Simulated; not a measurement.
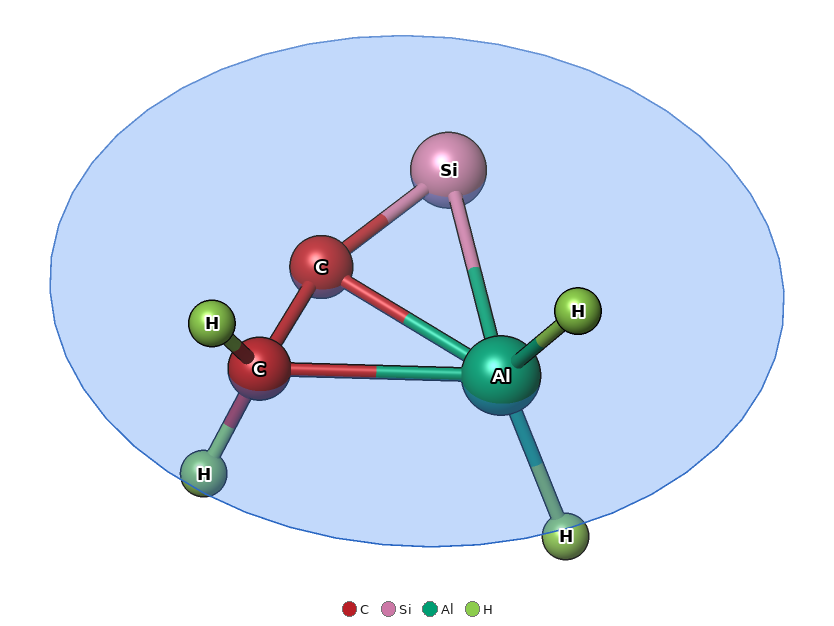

All proper rotation axes (lines) and mirror planes (discs) of the structure are drawn in. Depth is shown by fading: the farther an atom, the more it takes the colour of the background. State: charge −1, singlet. The geometry was computed by an optimisation with PBE0-D4/def2-TZVPD. No frequency run is at hand to confirm it as a minimum.

> Name the symmetry elements and the point group.

It has 1 mirror plane. Point group Cs. The group has 2 operations. The geometry is achiral, and symmetry allows a dipole moment.

Time and hardware: the PBE0-D4/def2-TZVPD run behind this (8 atoms in its input) took 35 s of wall time on 2 threads of Arm Neoverse V2. The host was shared, and the program was a development build.
